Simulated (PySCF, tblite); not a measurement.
# K₂N₂H₄: changes of charge

Aim: compute the changes of charge of K₂N₂H₄.

Computed with tblite 0.8.0 and PySCF 2.14.0 and routines of our own; the level stands in each step. Atoms count from 0.

## 1. The system as given

8 atoms, charge 0, multiplicity 1; geometry from: start built from the parent or by distance geometry.

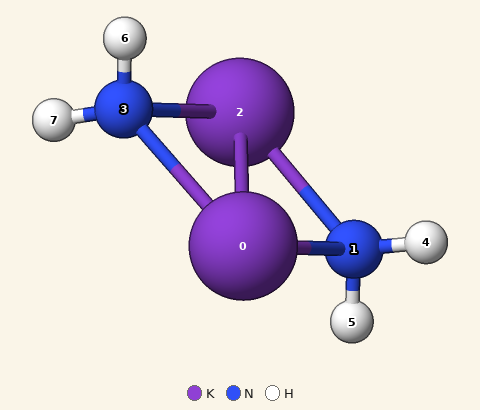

The starting geometry (potassium purple, nitrogen blue, hydrogen white); sticks join atoms by distance alone.

## 2. Optimising the geometry with GFN2-xTB

The job: settings as JSON, then the geometry in Å.

```
{"job": {"kind": "relax", "xc": "GFN2-xTB", "basis": "xTB"}, "charge": 0, "multiplicity": 1}
K      0.169800    -0.018200     1.852500
N      0.341400    -1.961100    -0.307600
K     -0.107600     0.010200    -1.857900
N     -0.353500     1.984400     0.263600
H      1.251900    -2.429100    -0.139400
H     -0.326500    -2.700700    -0.042700
H      0.297100     2.723100     0.024300
H     -1.254600     2.410300     0.158100
```

Command:

```console
> OMP_NUM_THREADS=1 python redox_run.py task.json out
```

This one command runs all jobs of the session in turn.

The log of the run:

```text
step      E/eV     max force
  0    -223.39002    0.755
  1    -223.40554    0.094
  2    -223.40577    0.037
  3    -223.40586    0.031
  4    -223.40610    0.029
  5    -223.40616    0.032
  6    -223.40633    0.045
  7    -223.40649    0.044
  8    -223.40662    0.027
  9    -223.40665    0.007
```

Step by step:

```tsv
step	energy from step 0 (eV)	largest force (eV/Å)
0	0.0000	0.7549
1	-0.0155	0.0944
2	-0.0157	0.0373
3	-0.0158	0.0315
4	-0.0161	0.0287
5	-0.0161	0.0320
6	-0.0163	0.0450
7	-0.0165	0.0439
8	-0.0166	0.0275
9	-0.0166	0.0073
```

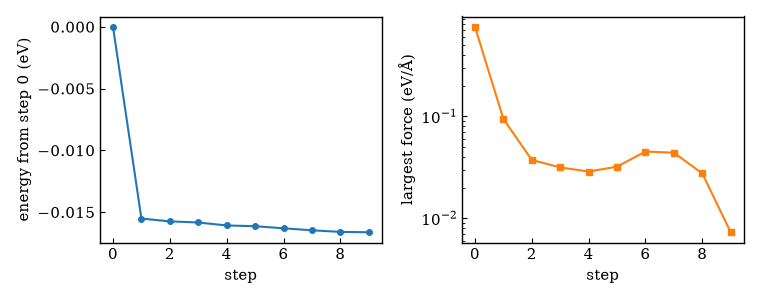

Energy and largest force along the relaxation.

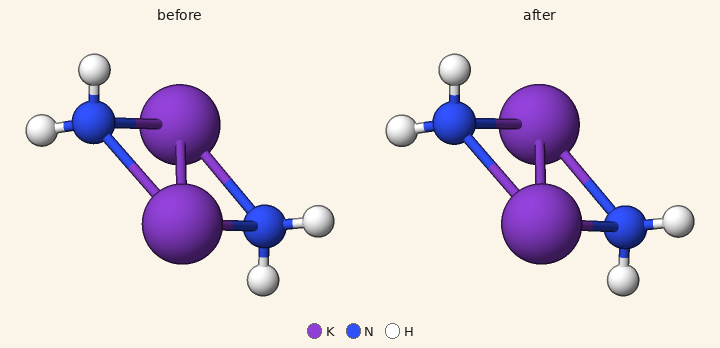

Before and after, at one scale.

Close pairs (by a distance rule), those that changed most:

```tsv
bond	before (Å)	after (Å)	change (Å)
N1–K2	2.548	2.583	+0.036
K0–N3	2.609	2.580	-0.029
N3–H7	1.002	1.020	+0.018
N1–H4	1.037	1.020	-0.017
N1–H5	1.031	1.020	-0.011
N3–H6	1.013	1.020	+0.007
K0–K2	3.721	3.728	+0.007
K0–N1	2.910	2.915	+0.005
```

The final coordinates are the input of the step that follows.

## 3. Infrared spectrum with GFN2-xTB

The job: settings as JSON, then the geometry in Å.

```
{"job": {"kind": "ir", "xc": "GFN2-xTB", "basis": "xTB"}, "charge": 0, "multiplicity": 1}
K      0.162687    -0.005572     1.851718
N      0.349395    -1.972443    -0.291694
K     -0.115397     0.022759    -1.865531
N     -0.343924     1.975616     0.278563
H      1.248803    -2.432127    -0.148831
H     -0.324185    -2.697953    -0.044990
H      0.301061     2.723271     0.022606
H     -1.260317     2.405273     0.149029
```

The log of the run:

```text
mode    cm-1     km/mol
  1      35.3     14.72
  2      69.9      0.04
  3      81.2     45.86
  4     103.1      0.00
  5     156.8      1.09
  6     160.5     62.00
  7     233.0      0.12
  8     265.6    214.00
  9     346.1      0.16
 10     361.9     86.10
 11     399.2     11.36
 12     399.7    128.95
 13    1617.0     10.29
 14    1621.1      0.00
 15    3309.2     22.26
 16    3310.3    222.82
 17    3339.9    426.47
 18    3345.9      0.24
ZPE 114.576  H(298)-E 142.167  G(298)-E 25.773 kJ/mol  S 390.39 J/(mol K)
```

The strongest bands and the atoms that carry them (share of the mass-weighted mode):

```tsv
cm⁻¹	km/mol	atoms
81	45.9	N3 36 %, N1 32 %, K0 14 %, K2 14 %
160	62.0	N3 39 %, N1 22 %, K0 17 %, K2 11 %
266	214.0	H4 21 %, H5 21 %, H6 20 %, H7 20 %
362	86.1	H4 26 %, H5 25 %, H6 24 %, H7 21 %
400	128.9	H7 38 %, H6 33 %, H4 11 %, H5 11 %
3309	22.3	H7 41 %, H6 32 %, H5 11 %
3310	222.8	H5 38 %, H4 34 %, H7 11 %
3340	426.5	H6 26 %, H4 26 %, H5 23 %, H7 20 %
```

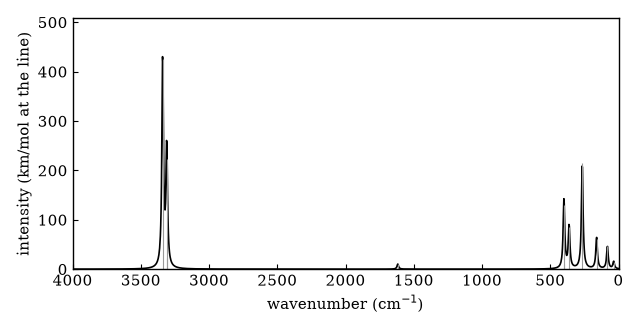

The infrared spectrum from these modes, unscaled. Lines are broadened to a width of 14 cm⁻¹ (Lorentzian).

## 4. Relaxing the molecule at BP86-D3(BJ)/def2-SVP

Settings changed since step 3:

```diff
@@ -1,2 +1,2 @@
-{"job": {"kind": "ir", "xc": "GFN2-xTB", "basis": "xTB"}, "charge": 0, "multiplicity": 1}
+{"job": {"xc": "BP86", "basis": "def2-SVP", "d3": "d3bj", "grid": 1, "kind": "geom"}, "charge": 0, "multiplicity": 1}
 K      0.162687    -0.005572     1.851718
```

The log of the run:

```text
step   0  E = -1311.65970166  max force = 0.024801
step   1  E = -1311.66467949  max force = 0.004232
step   2  E = -1311.66522881  max force = 0.004363
step   3  E = -1311.66580931  max force = 0.003571
step   4  E = -1311.66613955  max force = 0.002380
step   5  E = -1311.66634162  max force = 0.001048
step   6  E = -1311.66640985  max force = 0.000808
step   7  E = -1311.66643272  max force = 0.000537
step   8  E = -1311.66645335  max force = 0.000566
step   9  E = -1311.66646312  max force = 0.000644
step  10  E = -1311.66646989  max force = 0.000365
optimisation converged
```

It took 38 s on 1 thread of Arm Neoverse V1, shared host.

Step by step:

```tsv
step	energy from step 0 (eV)	largest force component (eV/Å)
0	0.0000	1.2753
1	-0.1355	0.2176
2	-0.1504	0.2244
3	-0.1662	0.1836
4	-0.1752	0.1224
5	-0.1807	0.0539
6	-0.1825	0.0415
7	-0.1832	0.0276
8	-0.1837	0.0291
9	-0.1840	0.0331
10	-0.1842	0.0188
```

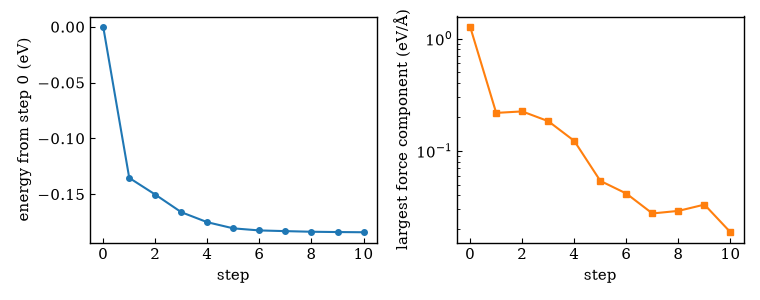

Energy and largest force along the relaxation.

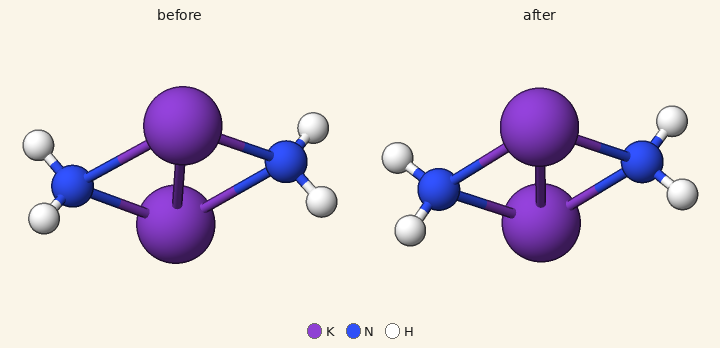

Before and after, at one scale.

Close pairs (by a distance rule), those that changed most:

```tsv
bond	before (Å)	after (Å)	change (Å)
K0–N1	2.915	2.648	-0.267
K2–N3	2.909	2.646	-0.263
K0–K2	3.728	3.616	-0.112
K0–N3	2.580	2.652	+0.072
N1–K2	2.583	2.650	+0.067
N1–H4	1.020	1.039	+0.019
N3–H6	1.020	1.039	+0.019
N3–H7	1.020	1.039	+0.019
```

The end geometry stands in the next job.

```tsv
at the end point	value
point group (found at 0.08 Å tolerance)	D2h
rotational constants (GHz, main isotopes)	3.748, 1.964, 1.306
dipole moment (D)	0.06
```

## 5. Single point (K₂N₂H₄): wB97X-D3(BJ)/ma-def2-SVP

Geometry: BP86-D3(BJ)/def2-SVP.

The job: settings as JSON, then the geometry in Å.

```
{"job": {"kind": "sp", "xc": "wB97X", "basis": "ma-def2-SVP", "d3": "d3bj", "grid": 2}, "charge": 0, "multiplicity": 1}
K      0.143316    -0.090521     1.795028
N      0.217028    -1.918657    -0.119679
K     -0.169210     0.092028    -1.802521
N     -0.214229     1.922933     0.106919
H      1.097364    -2.461004    -0.225535
H     -0.479271    -2.689625    -0.103535
H      0.502601     2.674910     0.086005
H     -1.079046     2.489000     0.215421
```

The log of the run:

```text
coarse grid: 9432 points
cycle   1  E = -1311.4498893128  dE = -3.449e-01  |g| = 8.417e-01  |ddm| = 2.484e+00
cycle   2  E = -1311.4017777853  dE =  4.811e-02  |g| = 9.929e-01  |ddm| = 3.142e+00
cycle   3  E = -1311.6330116611  dE = -2.312e-01  |g| = 3.558e-02  |ddm| = 2.081e+00
cycle   4  E = -1311.6335681935  dE = -5.565e-04  |g| = 1.120e-02  |ddm| = 1.111e-01
cycle   5  E = -1311.6336411457  dE = -7.295e-05  |g| = 2.448e-03  |ddm| = 3.717e-02
cycle   6  E = -1311.6336463526  dE = -5.207e-06  |g| = 4.524e-04  |ddm| = 9.954e-03
final grid: 68832 points
cycle   7  E = -1311.6208251193  dE = -1.699e-05  |g| = 2.377e-03  |ddm| = 9.982e-03
cycle   8  E = -1311.6208254018  dE = -2.824e-07  |g| = 2.504e-03  |ddm| = 5.002e-03
cycle   9  E = -1311.6208267638  dE = -1.362e-06  |g| = 1.939e-04  |ddm| = 2.388e-03
cycle  10  E = -1311.6208267975  dE = -3.365e-08  |g| = 4.921e-05  |ddm| = 6.508e-04
cycle  11  E = -1311.6208268002  dE = -2.769e-09  |g| = 1.272e-05  |ddm| = 2.024e-04
converged SCF energy = -1311.6208268002
```

It took 5.9 s on 1 thread of Arm Neoverse V1, shared host; peak memory 0.52 GiB.

The fields below are evaluated on a grid from the run's orbitals.

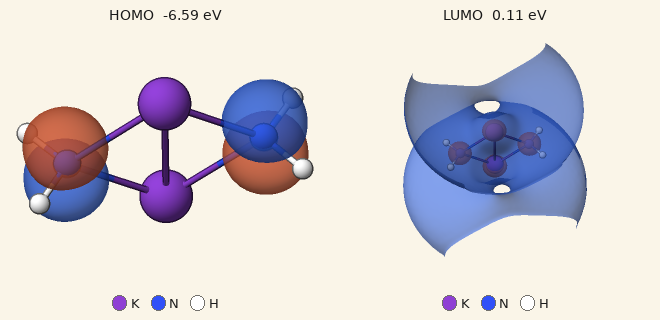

Frontier orbitals at wB97X/ma-def2-SVP; each surface holds 70 % of the orbital's density, blue and red mark the sign. The LUMO is diffuse and is cut off by the edge of the grid.

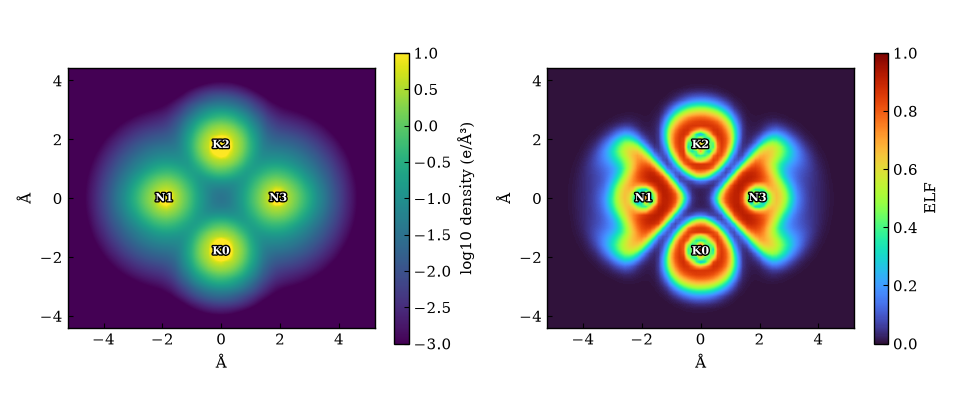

Density (left) and ELF (right) in a plane through or near 4 of the atoms.

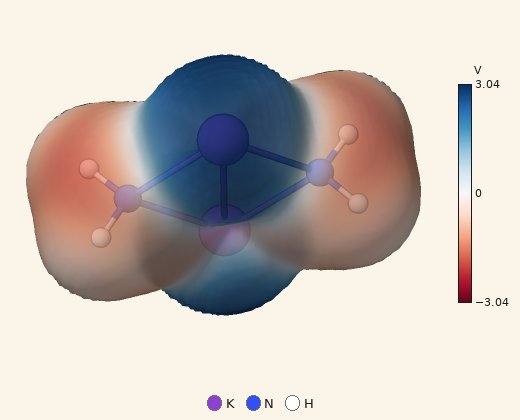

The potential that a unit positive charge feels on the 0.002 e/bohr³ surface, from -1.79 to 3.04 V.

## 6. Single point (K₂N₂H₄+ (doublet)): wB97X-D3(BJ)/ma-def2-SVP

Geometry: BP86-D3(BJ)/def2-SVP, that of another charge or spin state.

Settings changed since step 5:

```diff
@@ -1,2 +1,2 @@
-{"job": {"kind": "sp", "xc": "wB97X", "basis": "ma-def2-SVP", "d3": "d3bj", "grid": 2}, "charge": 0, "multiplicity": 1}
+{"job": {"kind": "sp", "xc": "wB97X", "basis": "ma-def2-SVP", "d3": "d3bj", "grid": 2}, "charge": 1, "multiplicity": 2}
 K      0.143316    -0.090521     1.795028
```

The log of the run:

```text
final grid: 68832 points
cycle   1  E = -1311.3819179832  dE = -2.972e-10  |g| = 1.853e-05  |ddm| = 4.224e-05
converged SCF energy = -1311.3819179832
```

It took 13 s on 1 thread of Arm Neoverse V1, shared host; peak memory 0.53 GiB.

## 7. Geometry optimisation with GFN2-xTB

This step treats K2N2H4+ (doublet).

The job: settings as JSON, then the geometry in Å.

```
{"job": {"kind": "relax", "xc": "GFN2-xTB", "basis": "xTB"}, "charge": 1, "multiplicity": 2}
K      0.159600    -0.096600     1.789700
N      0.206300    -1.910000    -0.142700
K     -0.151800     0.084400    -1.799300
N     -0.216700     1.937600     0.086300
H      1.094100    -2.464800    -0.214200
H     -0.490300    -2.691300    -0.112300
H      0.503000     2.680700     0.075000
H     -1.067600     2.498000     0.220400
```

The log of the run:

```text
step      E/eV     max force
  0    -213.03344    1.762
  1    -213.09414    0.305
  2    -213.09838    0.292
  3    -213.11047    0.344
  4    -213.11818    0.346
  5    -213.12348    0.199
  6    -213.12912    0.229
  7    -213.13615    0.291
  8    -213.14104    0.213
  9    -213.14246    0.078
 10    -213.14261    0.027
 11    -213.14265    0.026
 12    -213.14274    0.054
 13    -213.14290    0.085
 14    -213.14328    0.118
 15    -213.14401    0.138
 16    -213.14496    0.114
 17    -213.14557    0.055
 18    -213.14576    0.021
 19    -213.14581    0.019
 20    -213.14584    0.018
 21    -213.14591    0.019
 22    -213.14601    0.022
 23    -213.14611    0.024
 24    -213.14618    0.025
 25    -213.14624    0.021
 26    -213.14628    0.012
 27    -213.14629    0.005
```

Relaxation path:

```tsv
step	energy from step 0 (eV)	largest force (eV/Å)
0	0.0000	1.7617
1	-0.0607	0.3049
2	-0.0649	0.2919
3	-0.0770	0.3442
4	-0.0847	0.3458
5	-0.0900	0.1992
6	-0.0957	0.2291
7	-0.1027	0.2914
8	-0.1076	0.2126
9	-0.1090	0.0776
10	-0.1092	0.0269
11	-0.1092	0.0262
12	-0.1093	0.0542
13	-0.1095	0.0846
14	-0.1098	0.1184
15	-0.1106	0.1383
16	-0.1115	0.1136
17	-0.1121	0.0548
18	-0.1123	0.0206
19	-0.1124	0.0191
20	-0.1124	0.0184
21	-0.1125	0.0188
22	-0.1126	0.0216
23	-0.1127	0.0241
24	-0.1127	0.0254
25	-0.1128	0.0212
26	-0.1128	0.0121
27	-0.1128	0.0046
```

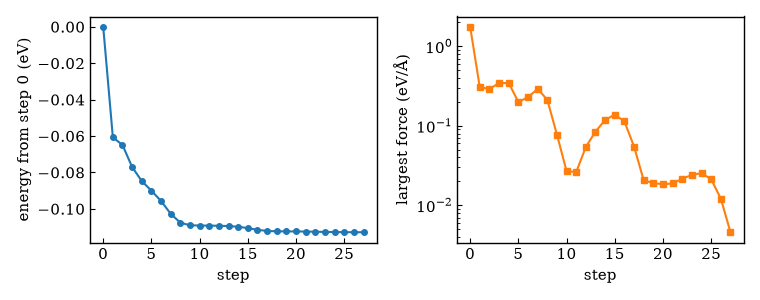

Energy and largest force along the relaxation.

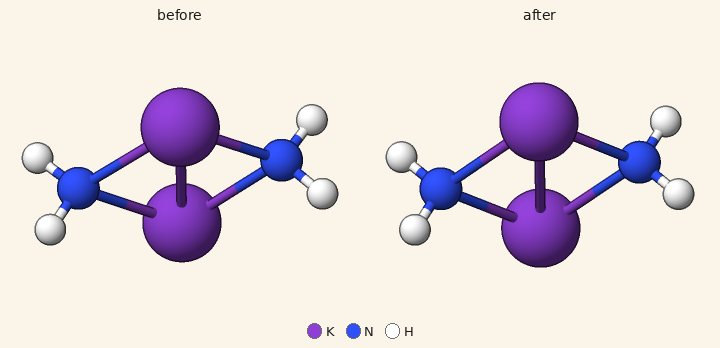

The geometry before (left) and after (right).

Distances of close pairs at the start and the end, largest changes first:

```tsv
bond	before (Å)	after (Å)	change (Å)
K0–K2	3.607	4.016	+0.409
N1–K2	2.617	2.763	+0.145
K2–N3	2.645	2.759	+0.114
K0–N1	2.650	2.760	+0.109
K0–N3	2.680	2.754	+0.074
N1–H4	1.049	1.015	-0.035
N1–H5	1.047	1.015	-0.033
N3–H6	1.035	1.015	-0.020
```

The final coordinates are the input of the step that follows.

## 8. Harmonic vibrations with GFN2-xTB

The job: settings as JSON, then the geometry in Å.

```
{"job": {"kind": "ir", "xc": "GFN2-xTB", "basis": "xTB"}, "charge": 1, "multiplicity": 2}
K      0.167777    -0.094176     1.985207
N      0.221326    -1.871997    -0.124805
K     -0.176657     0.107028    -2.010970
N     -0.209472     1.879806     0.102592
H      1.083081    -2.397555    -0.228277
H     -0.501075    -2.583886    -0.095907
H      0.518978     2.585659     0.075298
H     -1.067291     2.413010     0.199836
```

The log of the run:

```text
mode    cm-1     km/mol
  1      24.7      4.04
  2      70.0      0.01
  3      81.3      0.53
  4      88.4     48.19
  5     109.9      9.12
  6     117.8      0.04
  7     258.9      0.00
  8     261.4      0.03
  9     290.1      0.05
 10     302.9    270.19
 11     410.0    418.91
 12     446.5      0.03
 13    1520.7     30.84
 14    1526.4      0.00
 15    3408.8      2.29
 16    3410.1     27.43
 17    3417.2      0.01
 18    3418.0      0.00
ZPE 114.621  H(298)-E 142.908  G(298)-E 24.328 kJ/mol  S 397.72 J/(mol K)
```

The strongest bands and the atoms that carry them (share of the mass-weighted mode):

```tsv
cm⁻¹	km/mol	atoms
25	4.0	N3 25 %, N1 25 %, K0 14 %, K2 13 %
88	48.2	N3 40 %, N1 26 %, K0 15 %, K2 14 %
110	9.1	N1 35 %, N3 27 %, K0 15 %, K2 14 %
303	270.2	H6 20 %, H5 20 %, H7 20 %, H4 20 %
410	418.9	H4 23 %, H5 23 %, H7 23 %, H6 23 %
1521	30.8	H4 24 %, H5 24 %, H7 22 %, H6 22 %
3409	2.3	H6 36 %, H7 34 %, H4 11 %, H5 11 %
3410	27.4	H4 36 %, H5 35 %, H6 11 %, H7 11 %
```

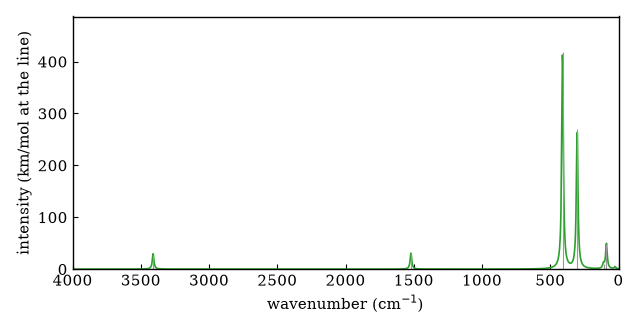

The infrared spectrum from these modes, unscaled. Lines are broadened to a width of 14 cm⁻¹ (Lorentzian).

## 9. Relaxing the molecule at BP86-D3(BJ)/def2-SVP

This step treats K2N2H4+ (doublet).

Settings changed since step 8:

```diff
@@ -1,2 +1,2 @@
-{"job": {"kind": "ir", "xc": "GFN2-xTB", "basis": "xTB"}, "charge": 1, "multiplicity": 2}
+{"job": {"xc": "BP86", "basis": "def2-SVP", "d3": "d3bj", "grid": 1, "kind": "geom"}, "charge": 1, "multiplicity": 2}
 K      0.167777    -0.094176     1.985207
```

The log of the run:

```text
step   0  E = -1311.46297623  max force = 0.028664
step   1  E = -1311.46550602  max force = 0.002355
step   2  E = -1311.46560030  max force = 0.001399
step   3  E = -1311.46566289  max force = 0.000921
step   4  E = -1311.46567200  max force = 0.000803
step   5  E = -1311.46567363  max force = 0.000300
optimisation converged
```

Run time: 36 s. Hardware: 1 thread of Arm Neoverse V1, shared host; peak memory 0.39 GiB.

Relaxation path:

```tsv
step	energy from step 0 (eV)	largest force component (eV/Å)
0	0.0000	1.4740
1	-0.0688	0.1211
2	-0.0714	0.0719
3	-0.0731	0.0474
4	-0.0734	0.0413
5	-0.0734	0.0154
```

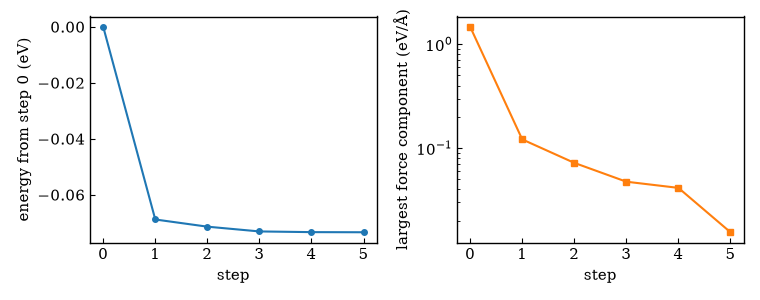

Energy and force, step by step.

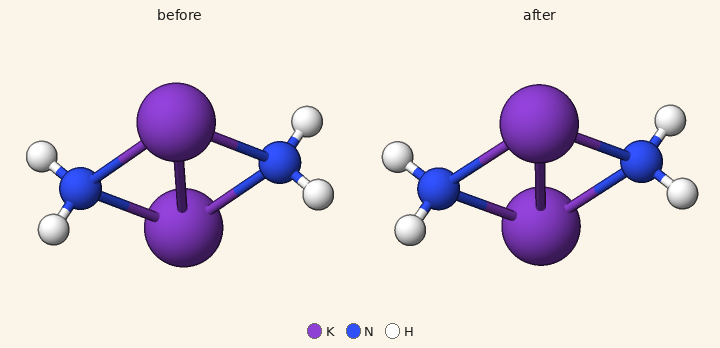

Before and after, at one scale.

Close pairs (by a distance rule), those that changed most:

```tsv
bond	before (Å)	after (Å)	change (Å)
K0–K2	4.016	3.863	-0.153
K0–N1	2.760	2.727	-0.032
N1–K2	2.763	2.732	-0.031
K2–N3	2.759	2.730	-0.028
N1–H4	1.015	1.040	+0.025
N3–H7	1.015	1.040	+0.025
N1–H5	1.015	1.040	+0.025
N3–H6	1.015	1.040	+0.025
```

The final coordinates are the input of the step that follows.

```tsv
at the end point	value
point group (found at 0.08 Å tolerance)	D2h
rotational constants (GHz, main isotopes)	3.772, 1.723, 1.197
⟨S²⟩	0.755
```

## 10. Single point (K₂N₂H₄): wB97X-D3(BJ)/ma-def2-SVP

Geometry: BP86-D3(BJ)/def2-SVP, that of another charge or spin state.

The job: settings as JSON, then the geometry in Å.

```
{"job": {"kind": "sp", "xc": "wB97X", "basis": "ma-def2-SVP", "d3": "d3bj", "grid": 2}, "charge": 0, "multiplicity": 1}
K      0.161485    -0.042202     1.911307
N      0.190003    -1.915068    -0.071321
K     -0.159981     0.049684    -1.937211
N     -0.181707     1.925307     0.046976
H      1.053230    -2.488176    -0.160169
H     -0.537170    -2.657273    -0.030479
H      0.550262     2.662953     0.008463
H     -1.041383     2.503740     0.135680
```

The log of the run:

```text
coarse grid: 9432 points
cycle   1  E = -1311.4473752567  dE = -3.921e-01  |g| = 8.315e-01  |ddm| = 2.482e+00
cycle   2  E = -1311.3935359449  dE =  5.384e-02  |g| = 9.980e-01  |ddm| = 3.024e+00
cycle   3  E = -1311.6286755471  dE = -2.351e-01  |g| = 3.578e-02  |ddm| = 1.952e+00
cycle   4  E = -1311.6292596854  dE = -5.841e-04  |g| = 1.168e-02  |ddm| = 1.088e-01
cycle   5  E = -1311.6293395666  dE = -7.988e-05  |g| = 2.519e-03  |ddm| = 3.898e-02
cycle   6  E = -1311.6293451363  dE = -5.570e-06  |g| = 4.765e-04  |ddm| = 1.038e-02
final grid: 68832 points
cycle   7  E = -1311.6163738950  dE = -1.829e-05  |g| = 2.461e-03  |ddm| = 9.202e-03
cycle   8  E = -1311.6163741362  dE = -2.412e-07  |g| = 2.624e-03  |ddm| = 5.362e-03
cycle   9  E = -1311.6163756381  dE = -1.502e-06  |g| = 1.973e-04  |ddm| = 2.486e-03
cycle  10  E = -1311.6163756731  dE = -3.498e-08  |g| = 5.106e-05  |ddm| = 6.411e-04
cycle  11  E = -1311.6163756761  dE = -3.010e-09  |g| = 1.245e-05  |ddm| = 2.136e-04
converged SCF energy = -1311.6163756761
```

Run time: 2.9 s. Hardware: 1 thread of Arm Neoverse V1, shared host; peak memory 0.52 GiB.

(Part 1 of 2 ends here.)
